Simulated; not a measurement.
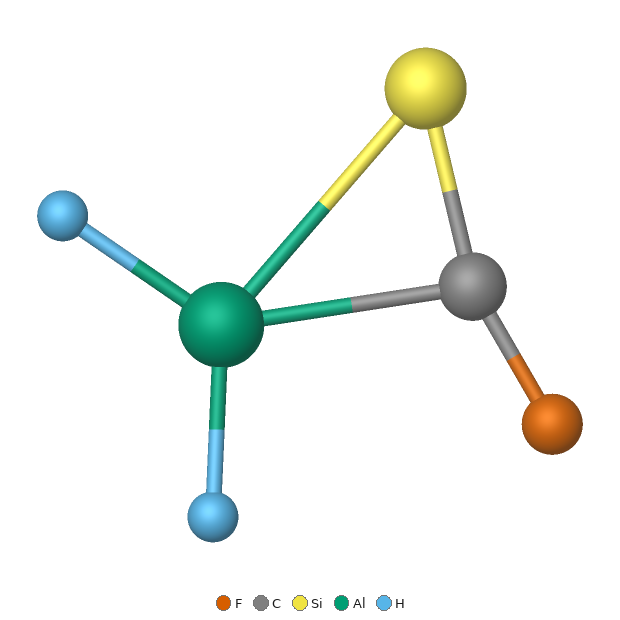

A ball-and-stick model of a molecule. Every bond is drawn as one stick, whatever its order.

The geometry was computed by an optimisation with PBE0-D4/def2-TZVP. No frequency run is at hand to confirm it as a minimum.

> What is the molecular formula?

CH₂AlFSi, 6 atoms: 1 carbon, 2 hydrogen, 1 aluminium, 1 fluorine and 1 silicon.

> How many sets of symmetry-equivalent atoms are there?

6: 1 F, 1 C, 1 Si, 1 Al, 1 H, 1 H.

> Count the bonded pairs by element.

2 Al–H, 1 C–F, 1 C–Si, 1 Al–Si, 1 C–Al. Sticks follow a distance rule.

> Which point group does it belong to?

Cs.

The parts below concern this one geometry. Atoms keep their numbers from picture to picture.

### Geometry

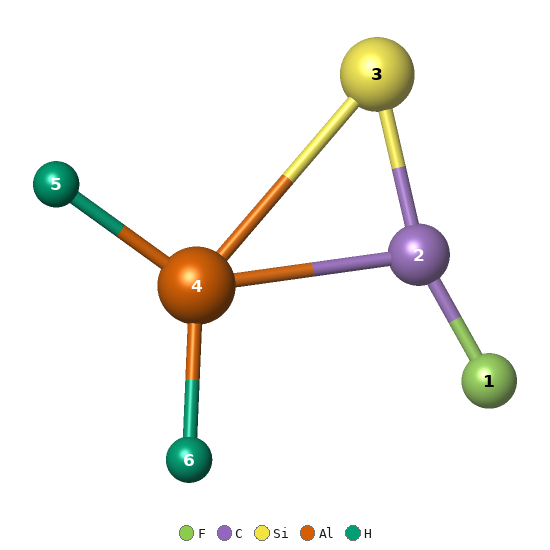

The atoms are numbered. No frequency run is at hand to confirm it as a minimum.

> Describe the coordination of atom 2.

C2 has 3 neighbours (F1 at 1.31, Si3 at 1.67, Al4 at 2.10 Å); the arrangement is T-shaped.

> Which bond is the longest?

Si3–Al4, 2.574 Å.

> What is the dihedral angle F1–C2–Al4–Si3?

180° in size, that is anti.

### Dipole moment

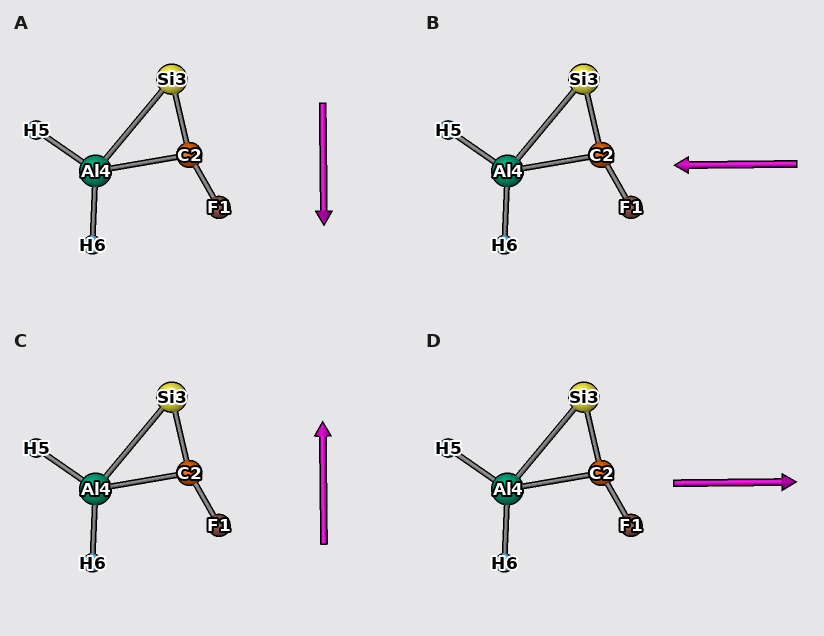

The same molecule four times, each with an arrow. No frequency run is at hand to confirm it as a minimum. Properties computed with RKS PBE0-D4/def2-TZVP.

> Which arrow points along the dipole moment, from the negative to the positive end?

C. The dipole moment is 0.83 D; it points from the side of H6 to the side of Si3 (the outermost atoms at the two ends).

### Electronic properties

No frequency run is at hand to confirm it as a minimum. Method: RKS PBE0-D4/def2-TZVPP.

What does the calculation give?

- HOMO energy (Kohn–Sham orbital): −7.10 eV
- LUMO energy (Kohn–Sham orbital): −2.09 eV
- HOMO–LUMO gap: 5.01 eV

### Charges

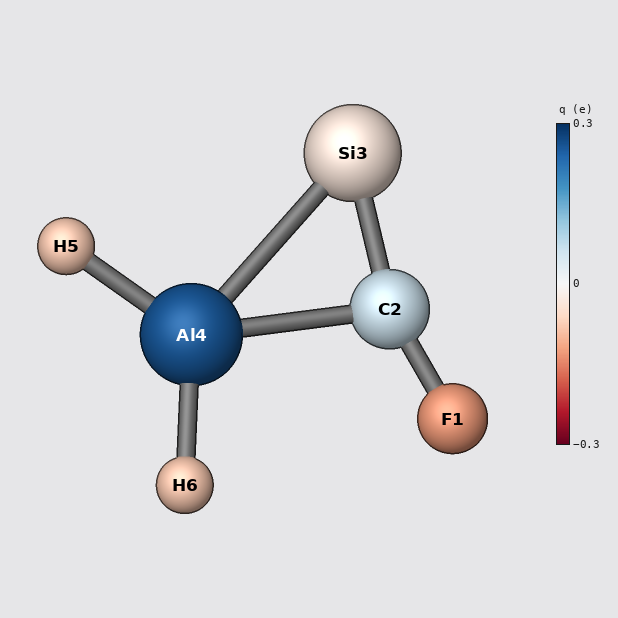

Atoms are coloured by their Mulliken charges. No frequency run is at hand to confirm it as a minimum. Properties computed with RKS PBE0-D4/def2-TZVP.

List the Mulliken charges.

```csv
atom,value (e)
F1,−0.13
C2,0.06
Si3,−0.03
Al4,0.25
H5,−0.08
H6,−0.08
```

Mulliken values depend strongly on the basis set and can even reverse the polarity of a bond.

Wall times with 6 atoms in the input: PBE0-D4/def2-TZVPP, 2.6 s; PBE0-D4/def2-TZVP, 23 s. They ran on 2 threads of Arm Neoverse V1. Launch command: `dft run in.yaml --threads 2 --pin off --events-out ev --progress --plain --max-ram 4352MiB`. The times give a sense of scale, and aren't a controlled comparison. The hosts were shared, so the times are rough. The program was a development build.
